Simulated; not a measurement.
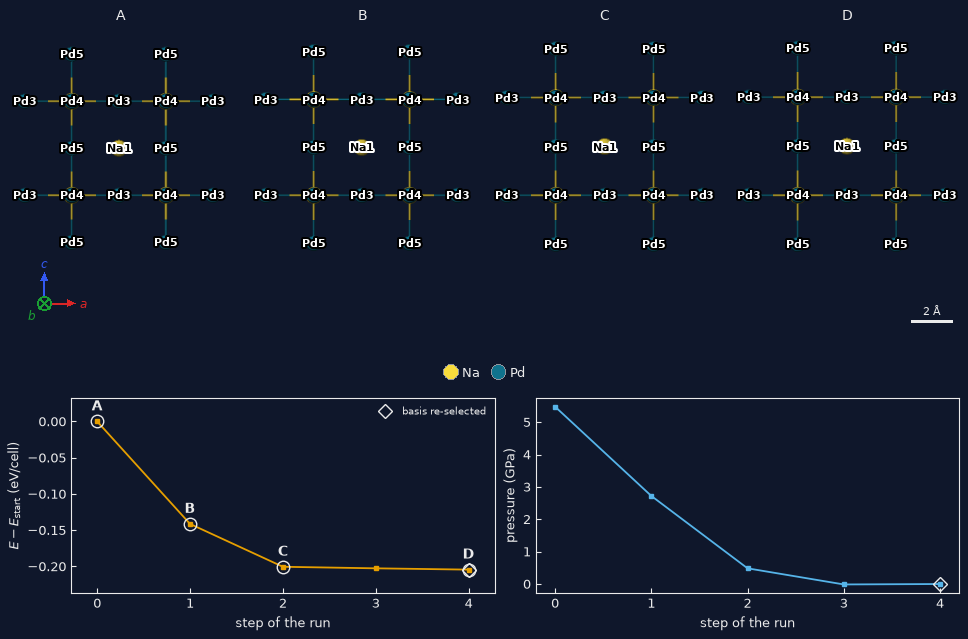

Frames of a relaxation of solid Na2Pd3 (a generated structure, set up in Pm-3m) (coarse preliminary run), marked on the history of the run. Style: ball-and-stick. Shown: the cell of the calculation, along the b axis.

Level of theory: DFT PBE, scalar-relativistic, plane waves, PAW. Set-up: plane-wave cutoff 420 eV; k-point mesh 4 × 4 × 4; occupations gaussian; smearing width 0.1 eV; no spin polarisation; cell and atoms relaxed; force threshold 0.04 eV/Å; at most 70 steps.

Describe the path.

Over 3 accepted moves (4 points after the start) the energy falls by 0.204 eV per cell of the calculation. All forces vanish by symmetry, so only the cell relaxes. The pressure goes from 5.48 to 0.00 GPa. The SCF was repeated once at an unchanged geometry on a basis and grid sized afresh for the cell, which shifted the energy by 1.8 meV per cell of the calculation at most. The atoms keep their places relative to the cell (all moves are under 0.005 Å). Cell: a = b = c 4.642 → 4.843 Å (+4.3 %). Volume +13.6 %. Among the contacts that change: Na–Pd 2.321 → 2.422 Å. The space group stays Pm-3m (No. 221). Energy changes below include the shifts from bases selected anew. From step 0 to 1: volume +5.7 %, energy −0.141 eV per cell of the calculation. From step 1 to 2: volume +5.9 %, energy −59.1 meV per cell of the calculation. From step 2 to 4: volume +1.5 %, energy −3.9 meV per cell of the calculation.

The PBE cell relaxation behind this (5 atoms in its input) took 13 s (wall time) on one thread of Arm Neoverse V2, with a peak memory of 0.36 GiB. The command was `dft run input.yaml --threads 1 --pin off --max-ram 2048MiB --backend cpu --events-out ev --progress --plain --runs-dir out`. The host was shared, and the program was a development build.
